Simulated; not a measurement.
## Run report: BHClF, molecular dynamics (part 1 of 3)

System: BHClF.
Method: RKS PBE0-D4/def2-SVPD.

It belongs to a series of runs on one base structure; here: dynamics from the highest image of the converged band.

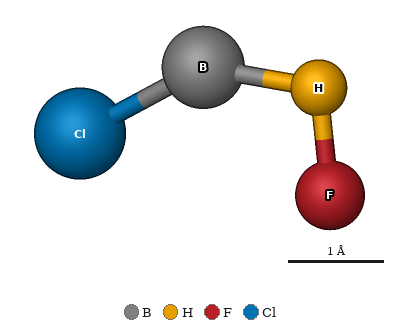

The starting structure (ball-and-stick view, seen at a tilt).

The input
```yaml
crystal:
  periodic: [false, false, false]
  atoms:
    - { symbol: B, position_ang: [-0.400201, -8.0e-06, 0.414653] }
    - { symbol: H, position_ang: [0.866187, -3.0e-06, 0.959149] }
    - { symbol: F, position_ang: [1.508298, 9.0e-06, 0.009019] }
    - { symbol: Cl, position_ang: [-1.318284, 2.0e-06, -1.004021] }
basis:
  gaussian: { orbitals: def2-SVPD }
hamiltonian:
  xc: pbe0
  dispersion: d4
md:
  timestep: 0.5
  n_steps: 200
  ensemble: nve
  temperature: 300.0
  initial_velocities: maxwell_boltzmann
  seed: 7904
```

Run on 2 threads of Arm Neoverse V1, 24 GiB of memory available, shared host.

Launched with:
```bash
dft run input.yaml --threads 2 --pin off --max-ram 3072MiB --backend cpu --events-out ev --progress --plain --runs-dir out
```

The program's output
```
Engine: dft, aarch64-unknown-linux-gnu
Functional definition: PBE0
  parameter a = 0.25
  parameter kappa = 0.804
  parameter beta = 0.06672455060314922
  exchange = (1 - a)*pbe_x(kappa = kappa, mu = beta*pi^2/3) + a*exact_x
  correlation = pbe_c(beta = beta)
694 factors; their error is unknown
mean field evaluation 1: about -15913.6727 eV, gradient 3.4e1 eV
mean field evaluation 2: about -15897.6630 eV, gradient 1.0e2 eV
mean field evaluation 4: about -15915.8110 eV, gradient 3.1e0 eV
mean field evaluation 8: about -15915.8377 eV, gradient 2.8e-2 eV
mean field evaluation 16: about -15915.9370 eV, gradient 6.0e-5 eV
mean field -15915.93700930 eV, -584.8998968822 hartree, gradient 6.0e-5 eV, S^2 0.000000; 0 other end points of the search recorded, 0 dependent functions left out
the calculation of the forces begins
reference -15915.93704188 eV, -584.8998980794 hartree; 16, 16 occupied and 62, 62 virtual orbitals, 694 factors
md step     0: t =     0.00 fs  T =   300.0 K  F+E_penalty+E_count = -15915.98052020 eV  E_kin = 0.077556 eV  conserved = -15915.90296420 eV  (27 SCF iters)
these checks for a lower state are left out or cut short: starts, cluster_reference, orbital_swaps, neighbouring_geometries, increment
694 factors; their error is unknown
mean field -15915.93694565 eV, -584.8998945430 hartree, gradient 7.4e-6 eV, S^2 0.000000; 0 other end points of the search recorded, 0 dependent functions left out
the calculation of the forces begins
reference -15915.93697818 eV, -584.8998957387 hartree; 16, 16 occupied and 62, 62 virtual orbitals, 694 factors
md step     1: t =     0.50 fs  T =   299.7 K  F+E_penalty+E_count = -15915.98045776 eV  E_kin = 0.077487 eV  conserved = -15915.90297125 eV  (31 SCF iters)
[... from here on the SCF iterations and repeated set-up lines of each step are left out, up to the last step ...]
md step     2: t =     1.00 fs  T =   298.9 K  F+E_penalty+E_count = -15915.98023813 eV  E_kin = 0.077270 eV  conserved = -15915.90296813 eV  (30 SCF iters)
md step     3: t =     1.50 fs  T =   297.9 K  F+E_penalty+E_count = -15915.97997775 eV  E_kin = 0.077021 eV  conserved = -15915.90295714 eV  (30 SCF iters)
md step     4: t =     2.00 fs  T =   297.8 K  F+E_penalty+E_count = -15915.97992616 eV  E_kin = 0.076984 eV  conserved = -15915.90294211 eV  (31 SCF iters)
md step     5: t =     2.50 fs  T =   299.7 K  F+E_penalty+E_count = -15915.98040935 eV  E_kin = 0.077483 eV  conserved = -15915.90292680 eV  (31 SCF iters)
md step     6: t =     3.00 fs  T =   305.0 K  F+E_penalty+E_count = -15915.98177101 eV  E_kin = 0.078857 eV  conserved = -15915.90291432 eV  (30 SCF iters)
md step     7: t =     3.50 fs  T =   314.9 K  F+E_penalty+E_count = -15915.98432270 eV  E_kin = 0.081417 eV  conserved = -15915.90290611 eV  (30 SCF iters)
md step     8: t =     4.00 fs  T =   330.4 K  F+E_penalty+E_count = -15915.98831499 eV  E_kin = 0.085413 eV  conserved = -15915.90290199 eV  (30 SCF iters)
md step     9: t =     4.50 fs  T =   352.1 K  F+E_penalty+E_count = -15915.99393316 eV  E_kin = 0.091033 eV  conserved = -15915.90290017 eV  (30 SCF iters)
md step    10: t =     5.00 fs  T =   380.7 K  F+E_penalty+E_count = -15916.00131287 eV  E_kin = 0.098414 eV  conserved = -15915.90289926 eV  (31 SCF iters)
md step    11: t =     5.50 fs  T =   416.4 K  F+E_penalty+E_count = -15916.01055178 eV  E_kin = 0.107651 eV  conserved = -15915.90290068 eV  (31 SCF iters)
md step    12: t =     6.00 fs  T =   459.4 K  F+E_penalty+E_count = -15916.02168334 eV  E_kin = 0.118775 eV  conserved = -15915.90290811 eV  (32 SCF iters, 3 dispersion substeps)
md step    13: t =     6.50 fs  T =   509.3 K  F+E_penalty+E_count = -15916.03457896 eV  E_kin = 0.131656 eV  conserved = -15915.90292330 eV  (31 SCF iters, 3 dispersion substeps)
md step    14: t =     7.00 fs  T =   564.5 K  F+E_penalty+E_count = -15916.04887439 eV  E_kin = 0.145926 eV  conserved = -15915.90294884 eV  (32 SCF iters, 3 dispersion substeps)
md step    15: t =     7.50 fs  T =   622.9 K  F+E_penalty+E_count = -15916.06401781 eV  E_kin = 0.161034 eV  conserved = -15915.90298428 eV  (31 SCF iters, 3 dispersion substeps)
md step    16: t =     8.00 fs  T =   682.2 K  F+E_penalty+E_count = -15916.07937694 eV  E_kin = 0.176351 eV  conserved = -15915.90302605 eV  (31 SCF iters, 3 dispersion substeps)
md step    17: t =     8.50 fs  T =   739.7 K  F+E_penalty+E_count = -15916.09428787 eV  E_kin = 0.191221 eV  conserved = -15915.90306641 eV  (25 SCF iters, 3 dispersion substeps)
md step    18: t =     9.00 fs  T =   793.1 K  F+E_penalty+E_count = -15916.10812425 eV  E_kin = 0.205029 eV  conserved = -15915.90309482 eV  (31 SCF iters, 3 dispersion substeps)
md step    19: t =     9.50 fs  T =   840.7 K  F+E_penalty+E_count = -15916.12043906 eV  E_kin = 0.217337 eV  conserved = -15915.90310196 eV  (31 SCF iters, 3 dispersion substeps)
md step    20: t =    10.00 fs  T =   882.0 K  F+E_penalty+E_count = -15916.13111016 eV  E_kin = 0.228026 eV  conserved = -15915.90308395 eV  (31 SCF iters, 3 dispersion substeps)
md step    21: t =    10.50 fs  T =   918.2 K  F+E_penalty+E_count = -15916.14040698 eV  E_kin = 0.237363 eV  conserved = -15915.90304389 eV  (31 SCF iters, 3 dispersion substeps)
md step    22: t =    11.00 fs  T =   951.4 K  F+E_penalty+E_count = -15916.14894255 eV  E_kin = 0.245951 eV  conserved = -15915.90299201 eV  (30 SCF iters, 3 dispersion substeps)
md step    23: t =    11.50 fs  T =   984.7 K  F+E_penalty+E_count = -15916.15751669 eV  E_kin = 0.254574 eV  conserved = -15915.90294274 eV  (31 SCF iters, 3 dispersion substeps)
md step    24: t =    12.00 fs  T =  1021.1 K  F+E_penalty+E_count = -15916.16688990 eV  E_kin = 0.263978 eV  conserved = -15915.90291164 eV  (31 SCF iters, 3 dispersion substeps)
md step    25: t =    12.50 fs  T =  1062.3 K  F+E_penalty+E_count = -15916.17754086 eV  E_kin = 0.274629 eV  conserved = -15915.90291145 eV  (30 SCF iters, 3 dispersion substeps)
md step    26: t =    13.00 fs  T =  1108.3 K  F+E_penalty+E_count = -15916.18947017 eV  E_kin = 0.286522 eV  conserved = -15915.90294797 eV  (30 SCF iters, 3 dispersion substeps)
md step    27: t =    13.50 fs  T =  1157.0 K  F+E_penalty+E_count = -15916.20211839 eV  E_kin = 0.299103 eV  conserved = -15915.90301557 eV  (30 SCF iters, 3 dispersion substeps)
md step    28: t =    14.00 fs  T =  1204.4 K  F+E_penalty+E_count = -15916.21446574 eV  E_kin = 0.311372 eV  conserved = -15915.90309406 eV  (29 SCF iters, 3 dispersion substeps)
md step    29: t =    14.50 fs  T =  1246.3 K  F+E_penalty+E_count = -15916.22535282 eV  E_kin = 0.322202 eV  conserved = -15915.90315131 eV  (29 SCF iters, 3 dispersion substeps)
md step    30: t =    15.00 fs  T =  1279.7 K  F+E_penalty+E_count = -15916.23397602 eV  E_kin = 0.330822 eV  conserved = -15915.90315435 eV  (30 SCF iters, 3 dispersion substeps)
md step    31: t =    15.50 fs  T =  1304.7 K  F+E_penalty+E_count = -15916.24037299 eV  E_kin = 0.337283 eV  conserved = -15915.90309031 eV  (29 SCF iters, 3 dispersion substeps)
md step    32: t =    16.00 fs  T =  1325.2 K  F+E_penalty+E_count = -15916.24558530 eV  E_kin = 0.342600 eV  conserved = -15915.90298503 eV  (30 SCF iters, 3 dispersion substeps)
md step    33: t =    16.50 fs  T =  1347.4 K  F+E_penalty+E_count = -15916.25123982 eV  E_kin = 0.348341 eV  conserved = -15915.90289888 eV  (29 SCF iters, 3 dispersion substeps)
md step    34: t =    17.00 fs  T =  1376.1 K  F+E_penalty+E_count = -15916.25863512 eV  E_kin = 0.355744 eV  conserved = -15915.90289096 eV  (25 SCF iters, 3 dispersion substeps)
md step    35: t =    17.50 fs  T =  1411.5 K  F+E_penalty+E_count = -15916.26787395 eV  E_kin = 0.364900 eV  conserved = -15915.90297355 eV  (31 SCF iters, 3 dispersion substeps)
md step    36: t =    18.00 fs  T =  1449.0 K  F+E_penalty+E_count = -15916.27769437 eV  E_kin = 0.374595 eV  conserved = -15915.90309962 eV  (31 SCF iters, 3 dispersion substeps)
md step    37: t =    18.50 fs  T =  1481.4 K  F+E_penalty+E_count = -15916.28617468 eV  E_kin = 0.382977 eV  conserved = -15915.90319721 eV  (30 SCF iters, 3 dispersion substeps)
md step    38: t =    19.00 fs  T =  1503.2 K  F+E_penalty+E_count = -15916.29182109 eV  E_kin = 0.388604 eV  conserved = -15915.90321675 eV  (31 SCF iters, 3 dispersion substeps)
md step    39: t =    19.50 fs  T =  1513.1 K  F+E_penalty+E_count = -15916.29432963 eV  E_kin = 0.391174 eV  conserved = -15915.90315552 eV  (30 SCF iters, 3 dispersion substeps)
md step    40: t =    20.00 fs  T =  1514.8 K  F+E_penalty+E_count = -15916.29464480 eV  E_kin = 0.391595 eV  conserved = -15915.90304939 eV  (30 SCF iters, 3 dispersion substeps)
md step    41: t =    20.50 fs  T =  1514.3 K  F+E_penalty+E_count = -15916.29442016 eV  E_kin = 0.391472 eV  conserved = -15915.90294820 eV  (29 SCF iters, 3 dispersion substeps)
md step    42: t =    21.00 fs  T =  1517.7 K  F+E_penalty+E_count = -15916.29523903 eV  E_kin = 0.392344 eV  conserved = -15915.90289483 eV  (29 SCF iters, 3 dispersion substeps)
md step    43: t =    21.50 fs  T =  1528.0 K  F+E_penalty+E_count = -15916.29793453 eV  E_kin = 0.395023 eV  conserved = -15915.90291196 eV  (29 SCF iters, 3 dispersion substeps)
md step    44: t =    22.00 fs  T =  1544.3 K  F+E_penalty+E_count = -15916.30223047 eV  E_kin = 0.399235 eV  conserved = -15915.90299573 eV  (29 SCF iters, 3 dispersion substeps)
md step    45: t =    22.50 fs  T =  1561.6 K  F+E_penalty+E_count = -15916.30681429 eV  E_kin = 0.403701 eV  conserved = -15915.90311350 eV  (28 SCF iters, 3 dispersion substeps)
md step    46: t =    23.00 fs  T =  1573.0 K  F+E_penalty+E_count = -15916.30986609 eV  E_kin = 0.406656 eV  conserved = -15915.90321010 eV  (30 SCF iters, 3 dispersion substeps)
md step    47: t =    23.50 fs  T =  1573.2 K  F+E_penalty+E_count = -15916.30992986 eV  E_kin = 0.406702 eV  conserved = -15915.90322751 eV  (30 SCF iters, 3 dispersion substeps)
md step    48: t =    24.00 fs  T =  1561.4 K  F+E_penalty+E_count = -15916.30679615 eV  E_kin = 0.403656 eV  conserved = -15915.90313989 eV  (30 SCF iters, 3 dispersion substeps)
md step    49: t =    24.50 fs  T =  1542.9 K  F+E_penalty+E_count = -15916.30186036 eV  E_kin = 0.398876 eV  conserved = -15915.90298429 eV  (30 SCF iters, 3 dispersion substeps)
md step    50: t =    25.00 fs  T =  1526.6 K  F+E_penalty+E_count = -15916.29751719 eV  E_kin = 0.394663 eV  conserved = -15915.90285413 eV  (30 SCF iters, 3 dispersion substeps)
md step    51: t =    25.50 fs  T =  1519.8 K  F+E_penalty+E_count = -15916.29574254 eV  E_kin = 0.392905 eV  conserved = -15915.90283723 eV  (24 SCF iters, 3 dispersion substeps)
md step    52: t =    26.00 fs  T =  1523.5 K  F+E_penalty+E_count = -15916.29678921 eV  E_kin = 0.393845 eV  conserved = -15915.90294439 eV  (32 SCF iters, 3 dispersion substeps)
md step    53: t =    26.50 fs  T =  1531.5 K  F+E_penalty+E_count = -15916.29903052 eV  E_kin = 0.395931 eV  conserved = -15915.90309916 eV  (31 SCF iters, 3 dispersion substeps)
md step    54: t =    27.00 fs  T =  1535.3 K  F+E_penalty+E_count = -15916.30009853 eV  E_kin = 0.396898 eV  conserved = -15915.90320023 eV  (30 SCF iters, 3 dispersion substeps)
md step    55: t =    27.50 fs  T =  1528.8 K  F+E_penalty+E_count = -15916.29841413 eV  E_kin = 0.395221 eV  conserved = -15915.90319301 eV  (30 SCF iters, 3 dispersion substeps)
md step    56: t =    28.00 fs  T =  1512.3 K  F+E_penalty+E_count = -15916.29404562 eV  E_kin = 0.390953 eV  conserved = -15915.90309234 eV  (31 SCF iters, 3 dispersion substeps)
md step    57: t =    28.50 fs  T =  1491.4 K  F+E_penalty+E_count = -15916.28851947 eV  E_kin = 0.385562 eV  conserved = -15915.90295716 eV  (30 SCF iters, 3 dispersion substeps)
md step    58: t =    29.00 fs  T =  1474.1 K  F+E_penalty+E_count = -15916.28392549 eV  E_kin = 0.381073 eV  conserved = -15915.90285271 eV  (30 SCF iters, 3 dispersion substeps)
md step    59: t =    29.50 fs  T =  1466.3 K  F+E_penalty+E_count = -15916.28189159 eV  E_kin = 0.379068 eV  conserved = -15915.90282395 eV  (31 SCF iters, 3 dispersion substeps)
md step    60: t =    30.00 fs  T =  1469.8 K  F+E_penalty+E_count = -15916.28286523 eV  E_kin = 0.379982 eV  conserved = -15915.90288295 eV  (30 SCF iters, 3 dispersion substeps)
md step    61: t =    30.50 fs  T =  1481.2 K  F+E_penalty+E_count = -15916.28592147 eV  E_kin = 0.382916 eV  conserved = -15915.90300561 eV  (30 SCF iters, 3 dispersion substeps)
md step    62: t =    31.00 fs  T =  1493.2 K  F+E_penalty+E_count = -15916.28915563 eV  E_kin = 0.386020 eV  conserved = -15915.90313603 eV  (29 SCF iters, 3 dispersion substeps)
md step    63: t =    31.50 fs  T =  1498.4 K  F+E_penalty+E_count = -15916.29057569 eV  E_kin = 0.387372 eV  conserved = -15915.90320363 eV  (29 SCF iters, 3 dispersion substeps)
md step    64: t =    32.00 fs  T =  1493.3 K  F+E_penalty+E_count = -15916.28919628 eV  E_kin = 0.386038 eV  conserved = -15915.90315826 eV  (29 SCF iters, 3 dispersion substeps)
md step    65: t =    32.50 fs  T =  1480.6 K  F+E_penalty+E_count = -15916.28577593 eV  E_kin = 0.382764 eV  conserved = -15915.90301225 eV  (30 SCF iters, 3 dispersion substeps)
md step    66: t =    33.00 fs  T =  1468.9 K  F+E_penalty+E_count = -15916.28258233 eV  E_kin = 0.379730 eV  conserved = -15915.90285233 eV  (31 SCF iters, 3 dispersion substeps)
md step    67: t =    33.50 fs  T =  1467.1 K  F+E_penalty+E_count = -15916.28205419 eV  E_kin = 0.379265 eV  conserved = -15915.90278931 eV  (25 SCF iters, 3 dispersion substeps)
md step    68: t =    34.00 fs  T =  1478.7 K  F+E_penalty+E_count = -15916.28514269 eV  E_kin = 0.382272 eV  conserved = -15915.90287045 eV  (31 SCF iters, 3 dispersion substeps)
md step    69: t =    34.50 fs  T =  1499.2 K  F+E_penalty+E_count = -15916.29061294 eV  E_kin = 0.387575 eV  conserved = -15915.90303796 eV  (31 SCF iters, 3 dispersion substeps)
md step    70: t =    35.00 fs  T =  1519.1 K  F+E_penalty+E_count = -15916.29590114 eV  E_kin = 0.392722 eV  conserved = -15915.90317865 eV  (30 SCF iters, 3 dispersion substeps)
md step    71: t =    35.50 fs  T =  1530.3 K  F+E_penalty+E_count = -15916.29881340 eV  E_kin = 0.395602 eV  conserved = -15915.90321157 eV  (31 SCF iters, 3 dispersion substeps)
md step    72: t =    36.00 fs  T =  1530.4 K  F+E_penalty+E_count = -15916.29878018 eV  E_kin = 0.395648 eV  conserved = -15915.90313248 eV  (31 SCF iters, 3 dispersion substeps)
md step    73: t =    36.50 fs  T =  1523.9 K  F+E_penalty+E_count = -15916.29696603 eV  E_kin = 0.393969 eV  conserved = -15915.90299725 eV  (32 SCF iters, 3 dispersion substeps)
md step    74: t =    37.00 fs  T =  1518.5 K  F+E_penalty+E_count = -15916.29543882 eV  E_kin = 0.392560 eV  conserved = -15915.90287861 eV  (31 SCF iters, 3 dispersion substeps)
md step    75: t =    37.50 fs  T =  1521.0 K  F+E_penalty+E_count = -15916.29603640 eV  E_kin = 0.393204 eV  conserved = -15915.90283206 eV  (31 SCF iters, 3 dispersion substeps)
md step    76: t =    38.00 fs  T =  1534.1 K  F+E_penalty+E_count = -15916.29948150 eV  E_kin = 0.396603 eV  conserved = -15915.90287877 eV  (31 SCF iters, 3 dispersion substeps)
md step    77: t =    38.50 fs  T =  1555.2 K  F+E_penalty+E_count = -15916.30504038 eV  E_kin = 0.402040 eV  conserved = -15915.90300074 eV  (31 SCF iters, 3 dispersion substeps)
md step    78: t =    39.00 fs  T =  1576.9 K  F+E_penalty+E_count = -15916.31081550 eV  E_kin = 0.407671 eV  conserved = -15915.90314424 eV  (30 SCF iters, 3 dispersion substeps)
md step    79: t =    39.50 fs  T =  1591.3 K  F+E_penalty+E_count = -15916.31460568 eV  E_kin = 0.411370 eV  conserved = -15915.90323543 eV  (30 SCF iters, 3 dispersion substeps)
md step    80: t =    40.00 fs  T =  1593.1 K  F+E_penalty+E_count = -15916.31505853 eV  E_kin = 0.411844 eV  conserved = -15915.90321420 eV  (30 SCF iters, 3 dispersion substeps)
md step    81: t =    40.50 fs  T =  1584.0 K  F+E_penalty+E_count = -15916.31256708 eV  E_kin = 0.409488 eV  conserved = -15915.90307935 eV  (29 SCF iters, 3 dispersion substeps)
md step    82: t =    41.00 fs  T =  1571.8 K  F+E_penalty+E_count = -15916.30923883 eV  E_kin = 0.406329 eV  conserved = -15915.90290979 eV  (30 SCF iters, 3 dispersion substeps)
md step    83: t =    41.50 fs  T =  1566.0 K  F+E_penalty+E_count = -15916.30766722 eV  E_kin = 0.404844 eV  conserved = -15915.90282276 eV  (30 SCF iters, 3 dispersion substeps)
md step    84: t =    42.00 fs  T =  1571.6 K  F+E_penalty+E_count = -15916.30916903 eV  E_kin = 0.406286 eV  conserved = -15915.90288331 eV  (25 SCF iters, 3 dispersion substeps)
md step    85: t =    42.50 fs  T =  1585.1 K  F+E_penalty+E_count = -15916.31282205 eV  E_kin = 0.409775 eV  conserved = -15915.90304715 eV  (30 SCF iters, 3 dispersion substeps)
md step    86: t =    43.00 fs  T =  1597.2 K  F+E_penalty+E_count = -15916.31612031 eV  E_kin = 0.412921 eV  conserved = -15915.90319968 eV  (30 SCF iters, 3 dispersion substeps)
md step    87: t =    43.50 fs  T =  1599.3 K  F+E_penalty+E_count = -15916.31668964 eV  E_kin = 0.413442 eV  conserved = -15915.90324774 eV  (30 SCF iters, 3 dispersion substeps)
md step    88: t =    44.00 fs  T =  1588.1 K  F+E_penalty+E_count = -15916.31372251 eV  E_kin = 0.410547 eV  conserved = -15915.90317597 eV  (30 SCF iters, 3 dispersion substeps)
md step    89: t =    44.50 fs  T =  1567.5 K  F+E_penalty+E_count = -15916.30826187 eV  E_kin = 0.405226 eV  conserved = -15915.90303606 eV  (30 SCF iters, 3 dispersion substeps)
```

Time and hardware: the PBE0-D4/def2-SVPD dynamics run behind this (4 atoms in its input) needed 2.5 min (wall time) on 2 threads of Arm Neoverse V1. The machine was shared, so the time is rough. The program was a development build.
